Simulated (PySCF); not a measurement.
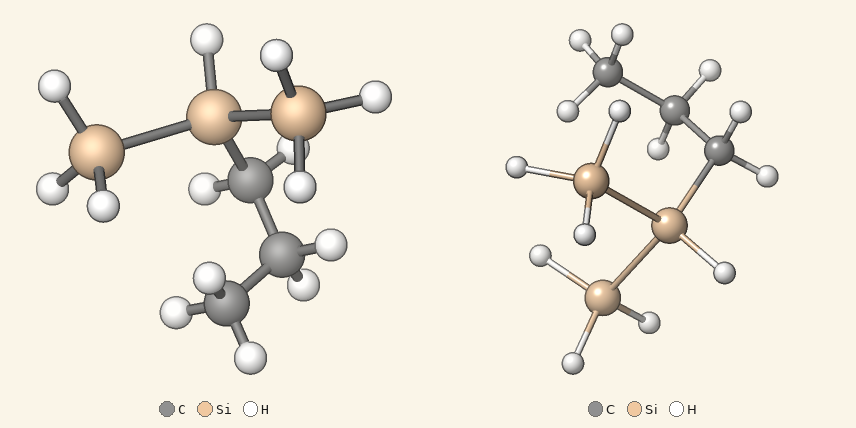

Two views of one molecule.

The computed structure is the end point of a PBE0-D3(BJ)/def2-SVP optimisation. No frequency run is at hand to confirm it as a minimum.

Question: Which formula does it have?

Answer: C3H14Si3, 20 atoms: 3 carbon, 14 hydrogen and 3 silicon.

Question: What is the point group of this geometry?

Answer: C1.

Question: Does it have rings?

Answer: It has no ring.

Question: Give a SMILES string for it.

Answer: CCC[SiH]([SiH3])[SiH3]

Time and hardware: the PBE0-D3(BJ)/def2-SVP geometry optimisation behind this (20 atoms in its input) took 63 s of wall time on one thread (processor not recorded).
